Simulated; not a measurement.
## Molecular dynamics, with input and output: TiClF$_{3}$ (part 1 of 2)

System: TiClF$_{3}$.
Method: RKS PBE/def2-SVP.

It belongs to a series of runs on one base structure; here: dynamics from the last frame of an earlier run.

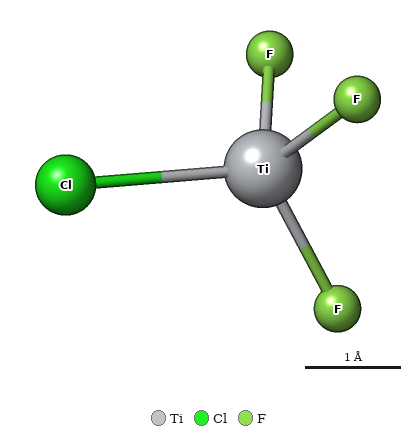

**Figure 1.** The starting structure (ball-and-stick view, seen at a tilt). Sticks mark near contacts. Bond lengths as drawn: Cl–Ti 2.21 Å and F–Ti 1.73 to 1.76 Å.

Input file:
```yaml
crystal:
  periodic: [false, false, false]
  atoms:
    - { symbol: Ti, position_ang: [0.187189, -0.126911, -0.116637] }
    - { symbol: Cl, position_ang: [0.476815, -0.001307, 2.066122] }
    - { symbol: F, position_ang: [1.714302, -0.128046, -0.922194] }
    - { symbol: F, position_ang: [-0.495446, 1.375474, -0.690173] }
    - { symbol: F, position_ang: [-0.762029, -1.474532, -0.72362] }
basis:
  gaussian: { orbitals: def2-SVP }
hamiltonian:
  xc: pbe
md:
  timestep: 1.0
  n_steps: 150
  ensemble: nve
  temperature: 300.0
  initial_velocities: maxwell_boltzmann
  seed: 78308
```

Run on 1 thread of Arm Neoverse V2, 24 GiB of memory available, shared host.

Launched with:
```bash
dft run input.yaml --threads 1 --pin off --max-ram 2048MiB --backend cpu --events-out ev --progress --plain --runs-dir out
```

Output:
```
Engine: dft, aarch64-unknown-linux-gnu
Functional definition: PBE
  parameter kappa = 0.804
  parameter beta = 0.06672455060314922
  exchange = pbe_x(kappa = kappa, mu = beta*pi^2/3)
  correlation = pbe_c(beta = beta)
1019 factors; their error is unknown
mean field evaluation 1: about -43759.1449 eV, gradient 6.0e1 eV
mean field evaluation 2: about -43485.4599 eV, gradient 4.3e2 eV
mean field evaluation 4: about -43762.7744 eV, gradient 3.1e1 eV
mean field evaluation 8: about -43764.8321 eV, gradient 1.9e-1 eV
mean field evaluation 16: about -43764.7879 eV, gradient 3.9e-4 eV
mean field -43764.78786875 eV, -1608.3262893379 hartree, gradient 7.8e-5 eV, S^2 0.000000; 0 other end points of the search recorded, 0 dependent functions left out
the calculation of the forces begins
reference -43764.78796898 eV, -1608.3262930212 hartree; 33, 33 occupied and 58, 58 virtual orbitals, 1019 factors
md step     0: t =     0.00 fs  T =   300.0 K  F+E_penalty+E_count = -43764.78786875 eV  E_kin = 0.116334 eV  conserved = -43764.67153475 eV  (28 SCF iters)
these checks for a lower state are left out or cut short: starts, cluster_reference, orbital_swaps, neighbouring_geometries, increment
1019 factors; their error is unknown
mean field -43764.78670141 eV, -1608.3262464389 hartree, gradient 7.1e-5 eV, S^2 0.000000; 0 other end points of the search recorded, 0 dependent functions left out
the calculation of the forces begins
reference -43764.78680169 eV, -1608.3262501242 hartree; 33, 33 occupied and 58, 58 virtual orbitals, 1019 factors
md step     1: t =     1.00 fs  T =   297.0 K  F+E_penalty+E_count = -43764.78670141 eV  E_kin = 0.115177 eV  conserved = -43764.67152484 eV  (29 SCF iters)
[... from here on the SCF iterations and repeated set-up lines of each step are left out, up to the last step ...]
md step     2: t =     2.00 fs  T =   290.1 K  F+E_penalty+E_count = -43764.78398406 eV  E_kin = 0.112476 eV  conserved = -43764.67150769 eV  (29 SCF iters)
md step     3: t =     3.00 fs  T =   279.8 K  F+E_penalty+E_count = -43764.77999679 eV  E_kin = 0.108512 eV  conserved = -43764.67148444 eV  (29 SCF iters)
md step     4: t =     4.00 fs  T =   267.3 K  F+E_penalty+E_count = -43764.77511472 eV  E_kin = 0.103658 eV  conserved = -43764.67145692 eV  (29 SCF iters)
md step     5: t =     5.00 fs  T =   253.6 K  F+E_penalty+E_count = -43764.76977981 eV  E_kin = 0.098352 eV  conserved = -43764.67142753 eV  (29 SCF iters)
md step     6: t =     6.00 fs  T =   240.0 K  F+E_penalty+E_count = -43764.76446551 eV  E_kin = 0.093067 eV  conserved = -43764.67139850 eV  (29 SCF iters)
md step     7: t =     7.00 fs  T =   227.6 K  F+E_penalty+E_count = -43764.75963842 eV  E_kin = 0.088266 eV  conserved = -43764.67137224 eV  (29 SCF iters)
md step     8: t =     8.00 fs  T =   217.6 K  F+E_penalty+E_count = -43764.75571855 eV  E_kin = 0.084367 eV  conserved = -43764.67135130 eV  (29 SCF iters)
md step     9: t =     9.00 fs  T =   210.7 K  F+E_penalty+E_count = -43764.75304159 eV  E_kin = 0.081704 eV  conserved = -43764.67133750 eV  (29 SCF iters)
md step    10: t =    10.00 fs  T =   207.6 K  F+E_penalty+E_count = -43764.75182836 eV  E_kin = 0.080496 eV  conserved = -43764.67133205 eV  (29 SCF iters)
md step    11: t =    11.00 fs  T =   208.4 K  F+E_penalty+E_count = -43764.75216461 eV  E_kin = 0.080829 eV  conserved = -43764.67133578 eV  (29 SCF iters)
md step    12: t =    12.00 fs  T =   213.1 K  F+E_penalty+E_count = -43764.75399181 eV  E_kin = 0.082644 eV  conserved = -43764.67134819 eV  (28 SCF iters)
md step    13: t =    13.00 fs  T =   221.1 K  F+E_penalty+E_count = -43764.75711352 eV  E_kin = 0.085745 eV  conserved = -43764.67136805 eV  (29 SCF iters)
md step    14: t =    14.00 fs  T =   231.6 K  F+E_penalty+E_count = -43764.76121513 eV  E_kin = 0.089822 eV  conserved = -43764.67139354 eV  (29 SCF iters)
md step    15: t =    15.00 fs  T =   243.6 K  F+E_penalty+E_count = -43764.76589517 eV  E_kin = 0.094474 eV  conserved = -43764.67142166 eV  (29 SCF iters)
md step    16: t =    16.00 fs  T =   256.0 K  F+E_penalty+E_count = -43764.77070786 eV  E_kin = 0.099258 eV  conserved = -43764.67144968 eV  (29 SCF iters)
md step    17: t =    17.00 fs  T =   267.5 K  F+E_penalty+E_count = -43764.77520891 eV  E_kin = 0.103734 eV  conserved = -43764.67147480 eV  (29 SCF iters)
md step    18: t =    18.00 fs  T =   277.2 K  F+E_penalty+E_count = -43764.77900167 eV  E_kin = 0.107508 eV  conserved = -43764.67149406 eV  (29 SCF iters)
md step    19: t =    19.00 fs  T =   284.4 K  F+E_penalty+E_count = -43764.78177938 eV  E_kin = 0.110274 eV  conserved = -43764.67150539 eV  (29 SCF iters)
md step    20: t =    20.00 fs  T =   288.4 K  F+E_penalty+E_count = -43764.78335709 eV  E_kin = 0.111849 eV  conserved = -43764.67150811 eV  (28 SCF iters)
md step    21: t =    21.00 fs  T =   289.3 K  F+E_penalty+E_count = -43764.78368842 eV  E_kin = 0.112187 eV  conserved = -43764.67150185 eV  (28 SCF iters)
md step    22: t =    22.00 fs  T =   287.2 K  F+E_penalty+E_count = -43764.78286844 eV  E_kin = 0.111381 eV  conserved = -43764.67148738 eV  (28 SCF iters)
md step    23: t =    23.00 fs  T =   282.8 K  F+E_penalty+E_count = -43764.78111992 eV  E_kin = 0.109653 eV  conserved = -43764.67146708 eV  (27 SCF iters)
md step    24: t =    24.00 fs  T =   276.8 K  F+E_penalty+E_count = -43764.77876251 eV  E_kin = 0.107320 eV  conserved = -43764.67144295 eV  (28 SCF iters)
md step    25: t =    25.00 fs  T =   270.1 K  F+E_penalty+E_count = -43764.77617413 eV  E_kin = 0.104756 eV  conserved = -43764.67141817 eV  (28 SCF iters)
md step    26: t =    26.00 fs  T =   263.9 K  F+E_penalty+E_count = -43764.77374362 eV  E_kin = 0.102347 eV  conserved = -43764.67139615 eV  (28 SCF iters)
md step    27: t =    27.00 fs  T =   259.0 K  F+E_penalty+E_count = -43764.77182230 eV  E_kin = 0.100444 eV  conserved = -43764.67137872 eV  (28 SCF iters)
md step    28: t =    28.00 fs  T =   256.1 K  F+E_penalty+E_count = -43764.77068483 eV  E_kin = 0.099317 eV  conserved = -43764.67136825 eV  (28 SCF iters)
md step    29: t =    29.00 fs  T =   255.6 K  F+E_penalty+E_count = -43764.77049680 eV  E_kin = 0.099131 eV  conserved = -43764.67136575 eV  (28 SCF iters)
md step    30: t =    30.00 fs  T =   257.7 K  F+E_penalty+E_count = -43764.77129901 eV  E_kin = 0.099927 eV  conserved = -43764.67137170 eV  (28 SCF iters)
md step    31: t =    31.00 fs  T =   262.1 K  F+E_penalty+E_count = -43764.77300462 eV  E_kin = 0.101620 eV  conserved = -43764.67138429 eV  (28 SCF iters)
md step    32: t =    32.00 fs  T =   268.2 K  F+E_penalty+E_count = -43764.77541534 eV  E_kin = 0.104013 eV  conserved = -43764.67140240 eV  (28 SCF iters)
md step    33: t =    33.00 fs  T =   275.5 K  F+E_penalty+E_count = -43764.77824489 eV  E_kin = 0.106821 eV  conserved = -43764.67142414 eV  (28 SCF iters)
md step    34: t =    34.00 fs  T =   282.9 K  F+E_penalty+E_count = -43764.78115120 eV  E_kin = 0.109704 eV  conserved = -43764.67144674 eV  (27 SCF iters)
md step    35: t =    35.00 fs  T =   289.6 K  F+E_penalty+E_count = -43764.78377396 eV  E_kin = 0.112305 eV  conserved = -43764.67146850 eV  (28 SCF iters)
md step    36: t =    36.00 fs  T =   294.7 K  F+E_penalty+E_count = -43764.78576661 eV  E_kin = 0.114280 eV  conserved = -43764.67148667 eV  (28 SCF iters)
md step    37: t =    37.00 fs  T =   297.4 K  F+E_penalty+E_count = -43764.78682985 eV  E_kin = 0.115329 eV  conserved = -43764.67150087 eV  (28 SCF iters)
md step    38: t =    38.00 fs  T =   297.1 K  F+E_penalty+E_count = -43764.78673176 eV  E_kin = 0.115222 eV  conserved = -43764.67150970 eV  (29 SCF iters)
md step    39: t =    39.00 fs  T =   293.5 K  F+E_penalty+E_count = -43764.78532532 eV  E_kin = 0.113813 eV  conserved = -43764.67151223 eV  (29 SCF iters)
md step    40: t =    40.00 fs  T =   286.4 K  F+E_penalty+E_count = -43764.78255843 eV  E_kin = 0.111049 eV  conserved = -43764.67150926 eV  (31 SCF iters)
md step    41: t =    41.00 fs  T =   275.9 K  F+E_penalty+E_count = -43764.77847282 eV  E_kin = 0.106972 eV  conserved = -43764.67150070 eV  (29 SCF iters)
md step    42: t =    42.00 fs  T =   262.3 K  F+E_penalty+E_count = -43764.77320114 eV  E_kin = 0.101714 eV  conserved = -43764.67148717 eV  (28 SCF iters)
md step    43: t =    43.00 fs  T =   246.2 K  F+E_penalty+E_count = -43764.76695699 eV  E_kin = 0.095487 eV  conserved = -43764.67146994 eV  (29 SCF iters)
md step    44: t =    44.00 fs  T =   228.4 K  F+E_penalty+E_count = -43764.76001914 eV  E_kin = 0.088570 eV  conserved = -43764.67144934 eV  (29 SCF iters)
md step    45: t =    45.00 fs  T =   209.6 K  F+E_penalty+E_count = -43764.75271585 eV  E_kin = 0.081289 eV  conserved = -43764.67142705 eV  (29 SCF iters)
md step    46: t =    46.00 fs  T =   190.8 K  F+E_penalty+E_count = -43764.74540240 eV  E_kin = 0.073998 eV  conserved = -43764.67140449 eV  (29 SCF iters)
md step    47: t =    47.00 fs  T =   172.9 K  F+E_penalty+E_count = -43764.73843862 eV  E_kin = 0.067055 eV  conserved = -43764.67138314 eV  (29 SCF iters)
md step    48: t =    48.00 fs  T =   156.8 K  F+E_penalty+E_count = -43764.73216492 eV  E_kin = 0.060800 eV  conserved = -43764.67136449 eV  (29 SCF iters)
md step    49: t =    49.00 fs  T =   143.2 K  F+E_penalty+E_count = -43764.72687871 eV  E_kin = 0.055529 eV  conserved = -43764.67134987 eV  (29 SCF iters)
md step    50: t =    50.00 fs  T =   132.7 K  F+E_penalty+E_count = -43764.72281252 eV  E_kin = 0.051472 eV  conserved = -43764.67134047 eV  (29 SCF iters)
md step    51: t =    51.00 fs  T =   125.8 K  F+E_penalty+E_count = -43764.72011565 eV  E_kin = 0.048779 eV  conserved = -43764.67133714 eV  (29 SCF iters)
md step    52: t =    52.00 fs  T =   122.5 K  F+E_penalty+E_count = -43764.71884064 eV  E_kin = 0.047501 eV  conserved = -43764.67134014 eV  (29 SCF iters)
md step    53: t =    53.00 fs  T =   122.7 K  F+E_penalty+E_count = -43764.71893746 eV  E_kin = 0.047588 eV  conserved = -43764.67134974 eV  (29 SCF iters)
md step    54: t =    54.00 fs  T =   126.1 K  F+E_penalty+E_count = -43764.72025400 eV  E_kin = 0.048889 eV  conserved = -43764.67136514 eV  (29 SCF iters)
md step    55: t =    55.00 fs  T =   131.9 K  F+E_penalty+E_count = -43764.72254677 eV  E_kin = 0.051162 eV  conserved = -43764.67138476 eV  (29 SCF iters)
md step    56: t =    56.00 fs  T =   139.5 K  F+E_penalty+E_count = -43764.72550170 eV  E_kin = 0.054094 eV  conserved = -43764.67140765 eV  (31 SCF iters)
md step    57: t =    57.00 fs  T =   147.8 K  F+E_penalty+E_count = -43764.72875963 eV  E_kin = 0.057328 eV  conserved = -43764.67143126 eV  (31 SCF iters)
md step    58: t =    58.00 fs  T =   156.0 K  F+E_penalty+E_count = -43764.73195197 eV  E_kin = 0.060499 eV  conserved = -43764.67145321 eV  (31 SCF iters)
md step    59: t =    59.00 fs  T =   163.2 K  F+E_penalty+E_count = -43764.73473804 eV  E_kin = 0.063267 eV  conserved = -43764.67147109 eV  (31 SCF iters)
md step    60: t =    60.00 fs  T =   168.5 K  F+E_penalty+E_count = -43764.73684269 eV  E_kin = 0.065360 eV  conserved = -43764.67148296 eV  (31 SCF iters)
md step    61: t =    61.00 fs  T =   171.7 K  F+E_penalty+E_count = -43764.73808807 eV  E_kin = 0.066601 eV  conserved = -43764.67148705 eV  (30 SCF iters)
md step    62: t =    62.00 fs  T =   172.6 K  F+E_penalty+E_count = -43764.73841738 eV  E_kin = 0.066935 eV  conserved = -43764.67148287 eV  (31 SCF iters)
md step    63: t =    63.00 fs  T =   171.3 K  F+E_penalty+E_count = -43764.73790371 eV  E_kin = 0.066432 eV  conserved = -43764.67147129 eV  (31 SCF iters)
md step    64: t =    64.00 fs  T =   168.4 K  F+E_penalty+E_count = -43764.73674139 eV  E_kin = 0.065288 eV  conserved = -43764.67145290 eV  (30 SCF iters)
md step    65: t =    65.00 fs  T =   164.5 K  F+E_penalty+E_count = -43764.73522450 eV  E_kin = 0.063794 eV  conserved = -43764.67143048 eV  (31 SCF iters)
md step    66: t =    66.00 fs  T =   160.7 K  F+E_penalty+E_count = -43764.73370726 eV  E_kin = 0.062300 eV  conserved = -43764.67140740 eV  (31 SCF iters)
md step    67: t =    67.00 fs  T =   157.7 K  F+E_penalty+E_count = -43764.73255537 eV  E_kin = 0.061169 eV  conserved = -43764.67138678 eV  (31 SCF iters)
md step    68: t =    68.00 fs  T =   156.6 K  F+E_penalty+E_count = -43764.73209549 eV  E_kin = 0.060724 eV  conserved = -43764.67137160 eV  (29 SCF iters)
md step    69: t =    69.00 fs  T =   157.8 K  F+E_penalty+E_count = -43764.73256876 eV  E_kin = 0.061205 eV  conserved = -43764.67136409 eV  (29 SCF iters)
md step    70: t =    70.00 fs  T =   161.8 K  F+E_penalty+E_count = -43764.73409624 eV  E_kin = 0.062731 eV  conserved = -43764.67136529 eV  (29 SCF iters)
md step    71: t =    71.00 fs  T =   168.4 K  F+E_penalty+E_count = -43764.73666165 eV  E_kin = 0.065287 eV  conserved = -43764.67137486 eV  (28 SCF iters)
md step    72: t =    72.00 fs  T =   177.2 K  F+E_penalty+E_count = -43764.74011420 eV  E_kin = 0.068722 eV  conserved = -43764.67139186 eV  (29 SCF iters)
md step    73: t =    73.00 fs  T =   187.7 K  F+E_penalty+E_count = -43764.74418790 eV  E_kin = 0.072774 eV  conserved = -43764.67141377 eV  (29 SCF iters)
md step    74: t =    74.00 fs  T =   198.8 K  F+E_penalty+E_count = -43764.74853753 eV  E_kin = 0.077099 eV  conserved = -43764.67143815 eV  (29 SCF iters)
md step    75: t =    75.00 fs  T =   209.7 K  F+E_penalty+E_count = -43764.75278034 eV  E_kin = 0.081319 eV  conserved = -43764.67146176 eV  (28 SCF iters)
md step    76: t =    76.00 fs  T =   219.4 K  F+E_penalty+E_count = -43764.75654204 eV  E_kin = 0.085060 eV  conserved = -43764.67148219 eV  (29 SCF iters)
md step    77: t =    77.00 fs  T =   226.9 K  F+E_penalty+E_count = -43764.75949644 eV  E_kin = 0.087999 eV  conserved = -43764.67149749 eV  (29 SCF iters)
md step    78: t =    78.00 fs  T =   231.8 K  F+E_penalty+E_count = -43764.76139664 eV  E_kin = 0.089891 eV  conserved = -43764.67150570 eV  (29 SCF iters)
md step    79: t =    79.00 fs  T =   233.6 K  F+E_penalty+E_count = -43764.76209849 eV  E_kin = 0.090591 eV  conserved = -43764.67150761 eV  (29 SCF iters)
md step    80: t =    80.00 fs  T =   232.3 K  F+E_penalty+E_count = -43764.76156590 eV  E_kin = 0.090063 eV  conserved = -43764.67150270 eV  (29 SCF iters)
md step    81: t =    81.00 fs  T =   227.9 K  F+E_penalty+E_count = -43764.75987217 eV  E_kin = 0.088381 eV  conserved = -43764.67149166 eV  (29 SCF iters)
md step    82: t =    82.00 fs  T =   221.0 K  F+E_penalty+E_count = -43764.75718996 eV  E_kin = 0.085714 eV  conserved = -43764.67147596 eV  (29 SCF iters)
md step    83: t =    83.00 fs  T =   212.3 K  F+E_penalty+E_count = -43764.75377340 eV  E_kin = 0.082317 eV  conserved = -43764.67145596 eV  (29 SCF iters)
md step    84: t =    84.00 fs  T =   202.5 K  F+E_penalty+E_count = -43764.74994048 eV  E_kin = 0.078507 eV  conserved = -43764.67143360 eV  (31 SCF iters)
md step    85: t =    85.00 fs  T =   192.5 K  F+E_penalty+E_count = -43764.74604807 eV  E_kin = 0.074638 eV  conserved = -43764.67141035 eV  (29 SCF iters)
md step    86: t =    86.00 fs  T =   183.3 K  F+E_penalty+E_count = -43764.74246854 eV  E_kin = 0.071081 eV  conserved = -43764.67138769 eV  (29 SCF iters)
md step    87: t =    87.00 fs  T =   175.9 K  F+E_penalty+E_count = -43764.73956569 eV  E_kin = 0.068199 eV  conserved = -43764.67136704 eV  (29 SCF iters)
md step    88: t =    88.00 fs  T =   171.0 K  F+E_penalty+E_count = -43764.73767140 eV  E_kin = 0.066322 eV  conserved = -43764.67134970 eV  (29 SCF iters)
md step    89: t =    89.00 fs  T =   169.5 K  F+E_penalty+E_count = -43764.73706402 eV  E_kin = 0.065727 eV  conserved = -43764.67133696 eV  (29 SCF iters)
md step    90: t =    90.00 fs  T =   171.8 K  F+E_penalty+E_count = -43764.73794860 eV  E_kin = 0.066619 eV  conserved = -43764.67132983 eV  (29 SCF iters)
md step    91: t =    91.00 fs  T =   178.2 K  F+E_penalty+E_count = -43764.74044045 eV  E_kin = 0.069111 eV  conserved = -43764.67132902 eV  (29 SCF iters)
md step    92: t =    92.00 fs  T =   188.8 K  F+E_penalty+E_count = -43764.74455312 eV  E_kin = 0.073218 eV  conserved = -43764.67133501 eV  (28 SCF iters)
md step    93: t =    93.00 fs  T =   203.3 K  F+E_penalty+E_count = -43764.75019113 eV  E_kin = 0.078843 eV  conserved = -43764.67134788 eV  (29 SCF iters)
md step    94: t =    94.00 fs  T =   221.2 K  F+E_penalty+E_count = -43764.75714932 eV  E_kin = 0.085782 eV  conserved = -43764.67136706 eV  (28 SCF iters)
md step    95: t =    95.00 fs  T =   241.7 K  F+E_penalty+E_count = -43764.76512032 eV  E_kin = 0.093728 eV  conserved = -43764.67139196 eV  (29 SCF iters)
md step    96: t =    96.00 fs  T =   263.8 K  F+E_penalty+E_count = -43764.77370883 eV  E_kin = 0.102288 eV  conserved = -43764.67142097 eV  (29 SCF iters)
md step    97: t =    97.00 fs  T =   286.3 K  F+E_penalty+E_count = -43764.78245554 eV  E_kin = 0.111004 eV  conserved = -43764.67145172 eV  (29 SCF iters)
md step    98: t =    98.00 fs  T =   307.9 K  F+E_penalty+E_count = -43764.79087042 eV  E_kin = 0.119388 eV  conserved = -43764.67148255 eV  (29 SCF iters)
md step    99: t =    99.00 fs  T =   327.4 K  F+E_penalty+E_count = -43764.79846895 eV  E_kin = 0.126959 eV  conserved = -43764.67151042 eV  (29 SCF iters)
md step   100: t =   100.00 fs  T =   343.7 K  F+E_penalty+E_count = -43764.80481589 eV  E_kin = 0.133283 eV  conserved = -43764.67153258 eV  (29 SCF iters)
md step   101: t =   101.00 fs  T =   355.9 K  F+E_penalty+E_count = -43764.80956786 eV  E_kin = 0.138021 eV  conserved = -43764.67154698 eV  (29 SCF iters)
md step   102: t =   102.00 fs  T =   363.5 K  F+E_penalty+E_count = -43764.81250942 eV  E_kin = 0.140958 eV  conserved = -43764.67155111 eV  (29 SCF iters)
md step   103: t =   103.00 fs  T =   366.3 K  F+E_penalty+E_count = -43764.81358259 eV  E_kin = 0.142038 eV  conserved = -43764.67154450 eV  (29 SCF iters)
md step   104: t =   104.00 fs  T =   364.6 K  F+E_penalty+E_count = -43764.81289724 eV  E_kin = 0.141370 eV  conserved = -43764.67152757 eV  (28 SCF iters)
md step   105: t =   105.00 fs  T =   359.0 K  F+E_penalty+E_count = -43764.81072399 eV  E_kin = 0.139222 eV  conserved = -43764.67150191 eV  (29 SCF iters)
md step   106: t =   106.00 fs  T =   350.7 K  F+E_penalty+E_count = -43764.80746717 eV  E_kin = 0.135996 eV  conserved = -43764.67147085 eV  (29 SCF iters)
md step   107: t =   107.00 fs  T =   340.9 K  F+E_penalty+E_count = -43764.80361715 eV  E_kin = 0.132179 eV  conserved = -43764.67143789 eV  (29 SCF iters)
md step   108: t =   108.00 fs  T =   330.8 K  F+E_penalty+E_count = -43764.79969180 eV  E_kin = 0.128284 eV  conserved = -43764.67140750 eV  (29 SCF iters)
md step   109: t =   109.00 fs  T =   321.8 K  F+E_penalty+E_count = -43764.79617027 eV  E_kin = 0.124787 eV  conserved = -43764.67138313 eV  (29 SCF iters)
md step   110: t =   110.00 fs  T =   314.8 K  F+E_penalty+E_count = -43764.79343394 eV  E_kin = 0.122066 eV  conserved = -43764.67136794 eV  (28 SCF iters)
md step   111: t =   111.00 fs  T =   310.4 K  F+E_penalty+E_count = -43764.79171946 eV  E_kin = 0.120356 eV  conserved = -43764.67136356 eV  (28 SCF iters)
md step   112: t =   112.00 fs  T =   308.7 K  F+E_penalty+E_count = -43764.79109388 eV  E_kin = 0.119724 eV  conserved = -43764.67136994 eV  (28 SCF iters)
md step   113: t =   113.00 fs  T =   309.6 K  F+E_penalty+E_count = -43764.79145450 eV  E_kin = 0.120069 eV  conserved = -43764.67138559 eV  (29 SCF iters)
md step   114: t =   114.00 fs  T =   312.4 K  F+E_penalty+E_count = -43764.79255206 eV  E_kin = 0.121144 eV  conserved = -43764.67140778 eV  (29 SCF iters)
md step   115: t =   115.00 fs  T =   316.2 K  F+E_penalty+E_count = -43764.79403263 eV  E_kin = 0.122599 eV  conserved = -43764.67143330 eV  (29 SCF iters)
```

The PBE/def2-SVP dynamics run behind this (5 atoms in its input) needed 7.6 min (wall time) on one thread of Arm Neoverse V2. The machine was shared, so the time is rough. The program was a development build.
